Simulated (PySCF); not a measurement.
# C₃H₆N₂O₂Si: NMR shielding calculation

- system: C₃H₆N₂O₂Si, SMILES COc1nnc([SiH3])o1
- method: GIAO PBE0/pcSseg-1 NMR shielding, non-relativistic, gas phase (PySCF 2.14.0)

The geometry comes from this level: GFN2-xTB, NEB image 4 of 0 to 8. It belongs to a series of runs on one base structure; here: NEB image 4 of 0 to 8. Figures and captions count atoms from 1; the log counts them from 0 in places.

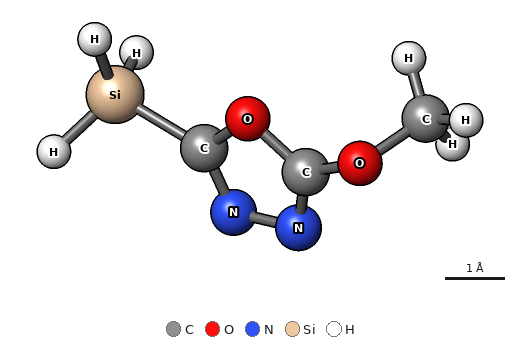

**Figure 1.** The structure as given in the input (ball-and-stick view, seen at a tilt). Bond lengths as drawn: C–H 1.09 Å, C–N 1.29 Å, C–O 1.33 to 1.43 Å, C–Si 1.88 Å, H–Si 1.46 Å and N–N 1.35 Å.

## Input
```
{"job": {"kind": "nmr", "xc": "PBE0", "basis": "pcSseg-1", "pop": false}, "charge": 0, "multiplicity": 1}
C      2.758800     0.797200     0.443900
O      2.009400    -0.121800     1.238400
C      0.880000    -0.535300     0.681300
N      0.685400    -1.581400    -0.047900
N     -0.627300    -1.603600    -0.349300
C     -1.180100    -0.571600     0.200900
Si    -2.976800    -0.016100     0.121600
O     -0.266700     0.164600     0.878100
H      2.991000     0.359300    -0.529900
H      3.676000     0.981200     0.997600
H      2.209500     1.733800     0.309900
H     -3.820400    -1.192800     0.288000
H     -3.183000     0.630100    -1.174500
H     -3.156400     0.955900     1.199700
```

The first line tells a small driver script what to run in PySCF; the rest is the geometry in Å.

Run as:
```bash
OMP_NUM_THREADS=1 python <driver script> task.json out
```

## What the program printed
```
coarse grid: 12904 points
cycle   1  E = -666.5659798821  dE =  1.502e+00  |g| = 6.957e-01  |ddm| = 3.498e+00
cycle   2  E = -666.4861847032  dE =  7.980e-02  |g| = 9.731e-01  |ddm| = 9.775e-01
cycle   3  E = -666.6545283028  dE = -1.683e-01  |g| = 1.070e-01  |ddm| = 5.955e-01
cycle   4  E = -666.6552688201  dE = -7.405e-04  |g| = 8.622e-02  |ddm| = 1.192e-01
cycle   5  E = -666.6568053695  dE = -1.537e-03  |g| = 1.009e-02  |ddm| = 6.462e-02
cycle   6  E = -666.6568238645  dE = -1.850e-05  |g| = 2.464e-03  |ddm| = 8.768e-03
cycle   7  E = -666.6568249664  dE = -1.102e-06  |g| = 1.269e-03  |ddm| = 2.959e-03
final grid: 122184 points
cycle   8  E = -666.7215555394  dE = -1.687e-05  |g| = 1.323e-02  |ddm| = 2.406e-02
cycle   9  E = -666.7214928386  dE =  6.270e-05  |g| = 2.257e-02  |ddm| = 1.933e-02
cycle  10  E = -666.7215843870  dE = -9.155e-05  |g| = 3.319e-03  |ddm| = 1.428e-02
cycle  11  E = -666.7215868199  dE = -2.433e-06  |g| = 4.322e-04  |ddm| = 2.466e-03
cycle  12  E = -666.7215868517  dE = -3.179e-08  |g| = 1.232e-04  |ddm| = 3.439e-04
cycle  13  E = -666.7215868549  dE = -3.201e-09  |g| = 3.821e-05  |ddm| = 1.035e-04
cycle  14  E = -666.7215868552  dE = -2.869e-10  |g| = 1.446e-05  |ddm| = 3.456e-05
```

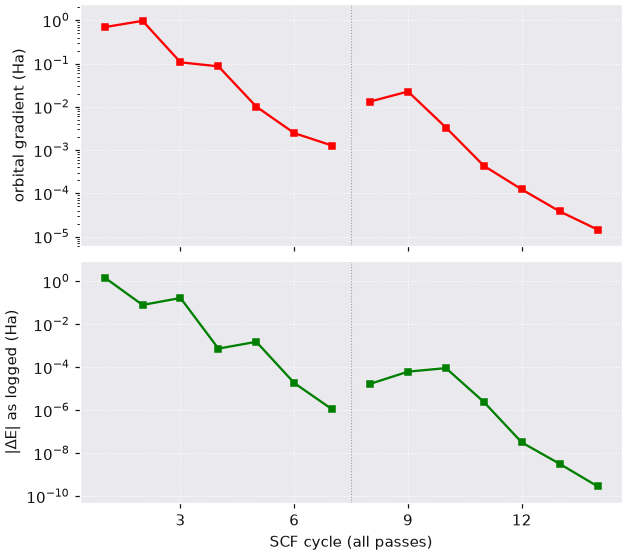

**Figure 2.** Convergence of the self-consistent field: orbital gradient and size of the energy change against the SCF cycle. The dotted line marks the change from a coarse to the final integration grid. The first 7 cycles use a coarse grid, the final grid takes over at cycle 8, and the field converges after 14 cycles in all.

```
converged SCF energy = -666.7215868552

GIAO shielding tensors (ppm)
atom      isotropic    diamagn.    paramagn.     s11        s22        s33       span
  0 C      121.040     245.342    -124.302     85.302     94.250    183.570     98.268
  1 O      276.197     395.193    -118.996    215.903    272.272    340.416    124.513
  2 C        8.095     256.380    -248.285    -68.075     44.611     47.750    115.825
  3 N      -53.870     328.151    -382.021   -283.078    -63.159    184.626    467.704
  4 N     -114.229     328.503    -442.732   -373.148   -129.797    160.257    533.406
  5 C       21.988     256.025    -234.037    -68.197     44.896     89.266    157.463
  6 Si     435.719     879.768    -444.050    419.830    434.866    452.460     32.630
  7 O       -5.941     402.984    -408.924   -112.756    -81.727    176.660    289.416
  8 H       27.709      29.372      -1.663     23.938     25.901     33.288      9.350
  9 H       27.279      27.311      -0.032     24.262     24.476     33.100      8.838
 10 H       27.668      30.573      -2.906     23.436     26.241     33.326      9.890
 11 H       27.165      27.545      -0.380     23.729     25.624     32.143      8.414
 12 H       27.186      28.405      -1.219     24.173     25.233     32.151      7.978
 13 H       27.263      28.497      -1.234     23.562     26.451     31.777      8.215
```

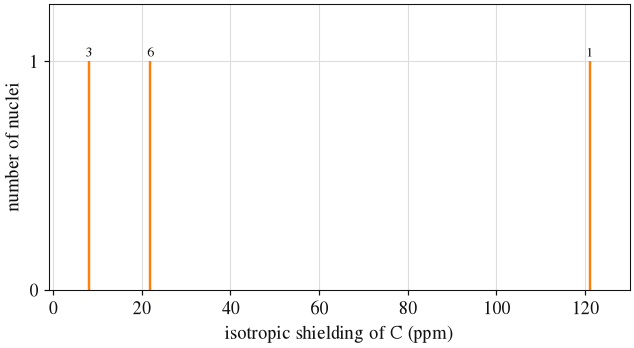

**Figure 3.** Isotropic shieldings of the carbon nuclei in this fixed geometry, labelled by atom number; shielding grows to the right, so chemical shift grows to the left. The least shielded is C3 (8.1 ppm), the most shielded C1 (121.0 ppm).

## Results in brief

- outcome: converged
- total energy: −666.721587 hartree
- HOMO: −7.88 eV
- LUMO: −0.77 eV
- dipole moment: 3.74 D
- isotropic shielding, C: 8.1 to 121.0 ppm
- isotropic shielding, O: −5.9 to 276.2 ppm
- isotropic shielding, N: −114.2 to −53.9 ppm
- isotropic shielding, Si: 435.7 ppm
- isotropic shielding, H: 27.2 to 27.7 ppm
- hardware: 1 CPU thread, shared host
- wall time: 50 s
- peak memory: 0.79 GiB

Hardware: one thread of Intel Xeon at 2.5 GHz. The machine was shared with other jobs.
